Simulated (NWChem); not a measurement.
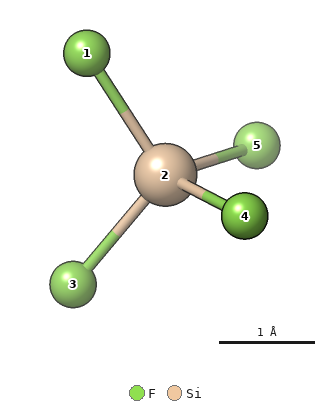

Figure 1. The structure as given in the input (ball-and-stick view, seen at a tilt; atoms are numbered from 1 in the order of the input). Bond lengths as drawn: F–Si 1.56 Å.

# SiF₄: energy and gradient calculation

- system: SiF₄
- method: HF/6-31+G*, RHF (NWChem 7.3.0)

The geometry comes from this level: PBE0-D4/def2-TZVP.

## The input
```
start f4si
title "F4Si hf"
memory stack 880 mb heap 220 mb global 1100 mb

geometry units angstroms noautosym nocenter noautoz
F     0.143200   -0.791930    1.338460
Si    0.000000    0.000000    0.000000
F    -1.047100    1.144420    0.181750
F    -0.477230   -0.967810   -1.129040
F     1.381130    0.615320   -0.391170
end

basis spherical bse
* library 6-31+G*
end

scf
thresh 1e-08
maxiter 80
print low
end

task scf gradient
```

Launched with:
```bash
nwchem f4si.nw > f4si.out
```

## Output
```
Northwest Computational Chemistry Package (NWChem) 7.3.0
             --------------------------------------------------------

           Job information
           ---------------

    nwchem branch   = 7.3.0
    use scalapack   = T
    input           = f4si.nw
    prefix          = f4si.
    data base       = ./f4si.db
    status          = startup
    nproc           =        1

           Memory information
           ------------------

    heap     =     28835838 doubles =      220.0 Mbytes
    stack    =    115343355 doubles =      880.0 Mbytes
    global   =    144179200 doubles =     1100.0 Mbytes (distinct from heap & stack)
    total    =    288358393 doubles =     2200.0 Mbytes
    verify   = yes
    hardfail = no

           Directory information
           ---------------------

  0 permanent = .
  0 scratch   = .

                                NWChem Input Module
                                -------------------

                                      F4Si hf
                                      -------

 Scaling coordinates for geometry "geometry" by  1.889725989
 (inverse scale =  0.529177249)

                             Geometry "geometry" -> ""
                             -------------------------

 Output coordinates in angstroms (scale by  1.889725989 to convert to a.u.)

  No.       Tag          Charge          X              Y              Z
 ---- ---------------- ---------- -------------- -------------- --------------
    1 F                    9.0000     0.14320000    -0.79193000     1.33846000
    2 Si                  14.0000     0.00000000     0.00000000     0.00000000
    3 F                    9.0000    -1.04710000     1.14442000     0.18175000
    4 F                    9.0000    -0.47723000    -0.96781000    -1.12904000
    5 F                    9.0000     1.38113000     0.61532000    -0.39117000

      Atomic Mass
      -----------

      F                 18.998400
      Si                27.976930

 Effective nuclear repulsion energy (a.u.)     271.6109591990

            Nuclear Dipole moment (a.u.)
            ----------------------------
        X                 Y               Z
 ---------------- ---------------- ----------------
     0.0000000000    -0.0000000000     0.0000000000

            XYZ format geometry
            -------------------
     5
 geometry
 F                     0.14320000    -0.79193000     1.33846000
 Si                    0.00000000     0.00000000     0.00000000
 F                    -1.04710000     1.14442000     0.18175000
 F                    -0.47723000    -0.96781000    -1.12904000
 F                     1.38113000     0.61532000    -0.39117000

 ==============================================================================
                                internuclear distances
 ------------------------------------------------------------------------------
       center one      |      center two      | atomic units |  angstroms
 ------------------------------------------------------------------------------
    2 Si               |   1 F                |     2.95132  |     1.56177
    3 F                |   2 Si               |     2.95133  |     1.56178
    4 F                |   2 Si               |     2.95132  |     1.56177
    5 F                |   2 Si               |     2.95133  |     1.56178
 ------------------------------------------------------------------------------
                         number of included internuclear distances:          4
 ==============================================================================

 ==============================================================================
                                 internuclear angles
 ------------------------------------------------------------------------------
        center 1       |       center 2       |       center 3       |  degrees
 ------------------------------------------------------------------------------
    1 F                |   2 Si               |   3 F                |   109.47
    1 F                |   2 Si               |   4 F                |   109.47
    1 F                |   2 Si               |   5 F                |   109.47
    3 F                |   2 Si               |   4 F                |   109.47
    3 F                |   2 Si               |   5 F                |   109.47
    4 F                |   2 Si               |   5 F                |   109.47
 ------------------------------------------------------------------------------
                            number of included internuclear angles:          6
 ==============================================================================

 Summary of "ao basis" -> "" (spherical)
 ------------------------------------------------------------------------------
       Tag                 Description            Shells   Functions and Types
 ---------------- ------------------------------  ------  ---------------------
 *                          6-31+G*                   on all atoms

                      Basis "ao basis" -> "ao basis" (spherical)
                      -----
  [basis functions not shown]

 Summary of "ao basis" -> "ao basis" (spherical)
 ------------------------------------------------------------------------------
       Tag                 Description            Shells   Functions and Types
 ---------------- ------------------------------  ------  ---------------------
 F                          6-31+G*                  8       18   4s3p1d
 Si                         6-31+G*                 10       22   5s4p1d

                                 NWChem SCF Module
                                 -----------------

                                      F4Si hf

  ao basis        = "ao basis"
  functions       =    94
  atoms           =     5
  closed shells   =    25
  open shells     =     0
  charge          =   0.00
  wavefunction    = RHF
  input vectors   = atomic
  output vectors  = ./f4si.movecs
  use symmetry    = F
  symmetry adapt  = F

 Forming initial guess at       0.0s

 Starting SCF solution at       0.5s

       Final RHF  results
       ------------------

         Total SCF energy =   -686.959922905543
      One-electron energy =  -1498.277262176103
      Two-electron energy =    539.706380071572
 Nuclear repulsion energy =    271.610959198988

        Time for solution =     15.7s

                              NWChem Gradients Module
                              -----------------------

                         RHF ENERGY GRADIENTS

    atom               coordinates                        gradient
                 x          y          z           x          y          z
   1 F       0.270609  -1.496531   2.529323    0.000031  -0.000180   0.000308
   2 Si      0.000000   0.000000   0.000000   -0.000001  -0.000004   0.000001
   3 F      -1.978732   2.162640   0.343458   -0.000243   0.000264   0.000044
   4 F      -0.901834  -1.828896  -2.133576   -0.000108  -0.000222  -0.000260
   5 F       2.609957   1.162786  -0.739204    0.000321   0.000142  -0.000093

 Task  times  cpu:       19.4s     wall:       19.4s
 Total times  cpu:       19.4s     wall:       19.4s
```

## Results in brief

```tsv
quantity	value
outcome	converged
total energy	−686.959923 hartree
basis functions	94
largest force	0.019 eV/Å
hardware	1 thread of AMD EPYC (Zen 3), 24 GiB of memory available, shared host
wall time	20 s
peak memory	0.1 GiB
```
